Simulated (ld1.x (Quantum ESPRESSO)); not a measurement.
**Pseudopotential generation for Te: TM, LDA (PW92)**

Aim: build the potential from the settings below, then test how well it stands in for the atom: other configurations, scattering, ghost states and the plane-wave cutoff that it needs.

Method: ld1.x (Quantum ESPRESSO) 7.5, LDA (PW92), scalar-relativistic.

## 1. Starting point

Typed settings, in words:

- element: tellurium (Te, Z = 52)
- type: norm-conserving Troullier–Martins (Kleinman–Bylander form)
- frozen core: [Kr] 4d10
- valence charge: 6
- reference configuration: 5s2 5p4
- partial waves: 5s (bound): rc 1.30 bohr; 5p (bound): rc 2.10 bohr; 5d channel at -0.05 Ry: rc 2.25 bohr
- local potential: the d channel
- core correction: a·sin(br)/r model core inside 1.35 bohr

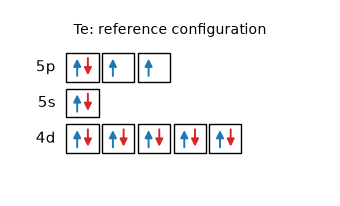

The outer shells as boxes. The arrows follow Hund's rule for the drawing; the calculation itself is spin-unpolarised.

The nodes and maxima of the atom's own shells, from an earlier all-electron run, set the scale for the radii.

All-electron outer shells of the reference configuration (LDA (PW92), scalar-relativistic, ld1.x):

```tsv
shell	level (eV)	outermost node (bohr)	outermost maximum (bohr)
4p	-114.20	0.38	0.74
4d	-41.70	0.36	0.81
5s	-15.36	0.91	1.77
5p	-6.11	1.00	2.17
```

## 2. The generation run

File Te.in:

```
 &input
   title='Te', zed=52., rel=1, dft='PW', iswitch=3,
   config='[Kr] 4d10 5s2 5p4 5d-2',
   nld=3, rlderiv=2.45, eminld=-3.0, emaxld=5.0, deld=0.02
 /
 &inputp
   pseudotype=2, tm=.true., lloc=2,
   nlcc=.true., rcore=1.35,
   file_pseudopw='Te.UPF', file_wfcaegen='ae.wfc', file_wfcncgen='nc.wfc', file_beta='beta', file_chi='chi'
 /
3
5S  1  0   2.00   0.00  1.30  1.30  0.0
5P  2  1   4.00   0.00  2.10  2.10  0.0
5D  3  2  -2.00  -0.05  2.25  2.25  0.0
 &test
   configts(1)='5s2 5p4'
 /
```

The run is started by

```
$ ld1.x < Te.in > Te.out
```

The output, Te.out (without the banner and most projector matrices):

```text
     Program LD1 v.7.5
     --------------------------- All-electron run ----------------------------

     Te
     scalar relativistic calculation

     atomic number is 52.00
     dft =PW   lsd =0 sic =0 latt =0  beta=0.20 tr2=1.0E-14
     Exchange-correlation= PW
                           (   1   4   0   0   0   0   0)
     mesh =1245 r(mesh) =  99.36066 a.u. xmin = -7.00 dx = 0.01250
     1 Ry =  13.60569312 eV, c = 137.03599908

     n l     nl                  e(Ry)          e(Ha)          e(eV)
     1 0     1S 1( 2.00)     -2322.0749     -1161.0374    -31593.4379
     2 0     2S 1( 2.00)      -356.1607      -178.0804     -4845.8134
     2 1     2P 1( 6.00)      -319.9065      -159.9533     -4352.5498
     3 0     3S 1( 2.00)       -70.8393       -35.4197      -963.8184
     3 1     3P 1( 6.00)       -59.0535       -29.5268      -803.4642
     4 0     4S 1( 2.00)       -12.0534        -6.0267      -163.9953
     4 1     4P 1( 6.00)        -8.3933        -4.1967      -114.1969
     3 2     3D 1(10.00)       -41.1810       -20.5905      -560.2962
     4 2     4D 1(10.00)        -3.0649        -1.5325       -41.7006
     5 0     5S 1( 2.00)        -1.1288        -0.5644       -15.3576
     5 1     5P 1( 4.00)        -0.4492        -0.2246        -6.1111

     final scf error:  9.6E-15 reached in  36 iterations

     Etot =  -13577.696645 Ry,   -6788.848323 Ha, -184733.973871 eV

     Ekin =   14222.642565 Ry,    7111.321283 Ha,  193508.910144 eV
     Encl =  -32856.295653 Ry,  -16428.147827 Ha, -447032.675818 eV
     Eh   =    5395.634599 Ry,    2697.817299 Ha,   73411.348555 eV
     Exc  =    -339.678156 Ry,    -169.839078 Ha,   -4621.556751 eV

     normalization and overlap integrals

     s(1S/1S) =  1.000000  <r> =   0.0278  <r2> =    0.0010  r(max) =   0.0181
     s(2S/2S) =  1.000000  <r> =   0.1200  <r2> =    0.0170  r(max) =   0.1014
     s(2P/2P) =  1.000000  <r> =   0.1048  <r2> =    0.0134  r(max) =   0.0810
     s(3S/3S) =  1.000000  <r> =   0.3226  <r2> =    0.1190  r(max) =   0.2934
     s(3P/3P) =  1.000000  <r> =   0.3206  <r2> =    0.1192  r(max) =   0.2861
     s(4S/4S) =  1.000000  <r> =   0.7647  <r2> =    0.6613  r(max) =   0.7038
     s(4P/4P) =  1.000000  <r> =   0.8213  <r2> =    0.7700  r(max) =   0.7399
     s(3D/3D) =  1.000000  <r> =   0.2970  <r2> =    0.1045  r(max) =   0.2372
     s(4D/4D) =  1.000000  <r> =   0.9732  <r2> =    1.1146  r(max) =   0.8076
     s(5S/5S) =  1.000000  <r> =   2.0760  <r2> =    4.9007  r(max) =   1.7749
     s(5P/5P) =  1.000000  <r> =   2.6628  <r2> =    8.2316  r(max) =   2.1679

     ------------------------ End of All-electron run ------------------------

     --------------------- Generating NC pseudopotential ---------------------

      Generating local pot.: lloc=2, matching radius rcloc =   2.2500

      Computing core charge for nlcc:

       r > 1.37 : true rho core
       r < 1.37 : rho core = a sin(br)/r    a=   9.98  b=   1.96

      Integrated core pseudo-charge :   9.20

      Wfc   5S  rcut= 1.315  Using Troullier-Martins method

      Wfc   5P  rcut= 2.114  Using Troullier-Martins method

     ------------------- End of pseudopotential generation -------------------

     [... the all-electron block is printed once more ...]


     Computing logarithmic derivative in   2.44129
     Computing logarithmic derivative in   2.44129
     Computing the partial wave expansion
     R is outside the sphere for l=    0 j= 0.00
     R is outside the sphere for l=    1 j= 0.00
       no projector for channel:   2

     ---------------------- Testing the pseudopotential ----------------------

     Te
     scalar relativistic calculation

     atomic number is 52.00   valence charge is  6.00
     dft =PW   lsd =0 sic =0 latt =0  beta=0.20 tr2=1.0E-14
     mesh =1245 r(mesh) =  99.36066 xmin = -7.00 dx = 0.01250

     n l     nl             e AE (Ry)        e PS (Ry)    De AE-PS (Ry)
     1 0     5S   1( 2.00)       -1.12876       -1.12874       -0.00002
     2 1     5P   1( 4.00)       -0.44916       -0.44916        0.00000

     eps = 2.8E-16  iter =  4

     Etot =  -13577.696645 Ry,   -6788.848323 Ha, -184733.973871 eV
     Etotps =   -29.032105 Ry,     -14.516052 Ha,    -395.001909 eV

     Ekin =       5.546721 Ry,       2.773361 Ha,      75.466984 eV
     Encl =     -28.852163 Ry,     -14.426082 Ha,    -392.553682 eV
     Ehrt =      13.185867 Ry,       6.592934 Ha,     179.402864 eV
     Ecxc =     -16.972048 Ry,      -8.486024 Ha,    -230.916478 eV
     (Ecc =     -12.497977 Ry,      -6.248989 Ha,    -170.043641 eV)
     Epseu=      -1.940482 Ry,      -0.970241 Ha,     -26.401599 eV

     ---------------------- End of pseudopotential test ----------------------
```

Run time: 2.4 s. Hardware: 1 thread, shared host. This counts the later configuration tests of the new file too.

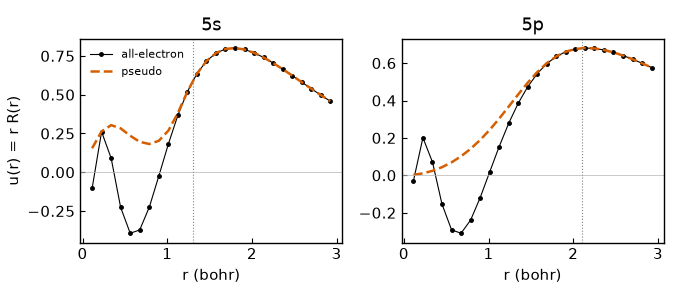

Bound waves of the atom and their pseudo partners (5s, 5p), with the matching radii dotted. The curves join 26 sampled radii, too few to resolve the innermost nodes.

(Continued in part 2 of 2.)
